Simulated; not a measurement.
Q: 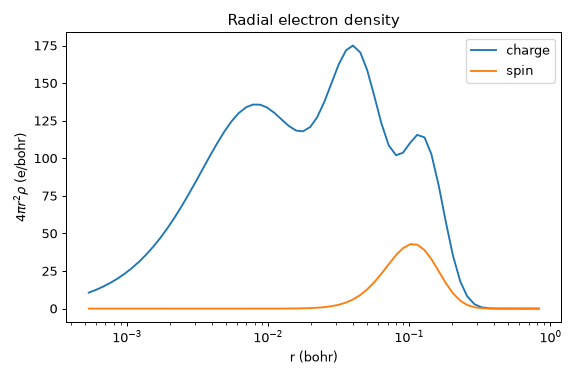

The figure shows the radial density 4 pi r^2 rho of an atom or ion with 23 electrons. Level of theory: scalar-relativistic Kohn-Sham, LDA (Slater exchange, VWN5 correlation), spin-polarised, spherical densities, finite nucleus; Fermi nuclear charge, rms radius of each element as measured or else 0.836 A^(1/3) + 0.57 fm (a radial shooting solver on a logarithmic mesh with Libxc functionals). Describe its shells and estimate the nuclear charge.

A: D(r) has 3 maxima, at r = 0.00824, 0.0395, 0.118 bohr, and minima at 0.0171, 0.0825 bohr, inside which lie 1.86, 10.94 electrons. The innermost maximum, from 1s, lies near gamma/Z bohr with gamma = sqrt(1 - (Z/c)^2) = 0.728, here 0.00774 bohr (found: 0.00824), and its height grows with Z. The curve was computed for the plutonium ion Pu71+ (Z = 94) in [Ar] 3d5; at this resolution the neighbouring elements of the same electron count fit nearly as well.

The run behind this took 0.14 s on one thread (processor not recorded).
